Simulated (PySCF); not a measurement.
# C3H4: the cost of one run

Computed with PySCF 2.14.0, with density-fitted response routines of our own, on a single molecule in the gas phase. Atoms count from 0, in the outputs and in this text.

## Step 1: The starting structure

7 atoms, charge 0, multiplicity 1; geometry from: MMFF94s. The atoms were then displaced at random by about 0.03 Å, so the start is not that level's minimum.

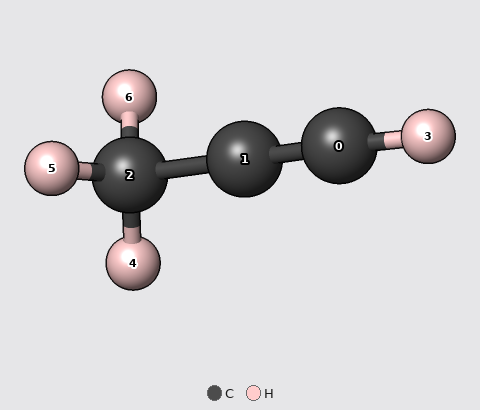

As it starts; carbon dark grey, hydrogen pink, atoms numbered.

## Step 2: Optimising the geometry at PBE0-D3(BJ)/def2-SVP

What the job is given:

```
{"job": {"xc": "PBE0", "basis": "def2-SVP", "d3": "d3bj", "grid": 1, "shake": 0.03, "kind": "geom"}, "charge": 0, "multiplicity": 1}
C      1.760040    -0.162410    -0.016940
C      0.487740    -0.039060     0.075100
C     -1.010990     0.041010     0.190950
H      2.858300    -0.132460    -0.138630
H     -1.419370     0.370650    -0.746220
H     -1.380100    -0.918730     0.454320
H     -1.203760     0.738990     1.012480
```

The run is started by

```
$ OMP_NUM_THREADS=1 python probes_run.py task.json out
```

The driver reads the jobs from task.json and runs them one after another.

Q: Estimate the wall time and peak memory of this first job on 1 thread of Arm Neoverse V1, shared host.

About 6.6 s, with a peak of 0.27 GiB.
